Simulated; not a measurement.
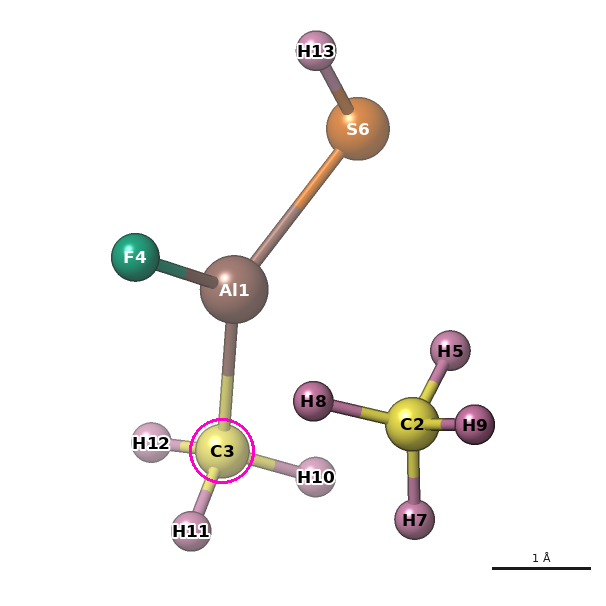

Orthographic view. Depth is shown by fading: the farther an atom, the more it takes the colour of the background. Computed geometry: PBE0-D4/def2-TZVP optimisation.

Which atoms are bonded to the circled atom?

The circled atom is C3; it is bonded to Al1, H10, H11, H12.

What is the shortest path along bonds from the circled atom to H13?

C3–Al1–S6–H13, 3 bonds; through space the two are 4.43 Å apart.

Which atom is nearest the viewer?

H9, 2.4 Å in front of the mean position.

Of S6 and H13, which is nearer the viewer?

H13; the bond to S6 points away from the viewer, so it looks shorter than its 1.34 Å.

Cost: the PBE0-D4/def2-TZVP run behind this (13 atoms in its input) took 31 s of wall time on 8 threads of Arm Neoverse V2. The host was shared with other jobs. The program was a development build.
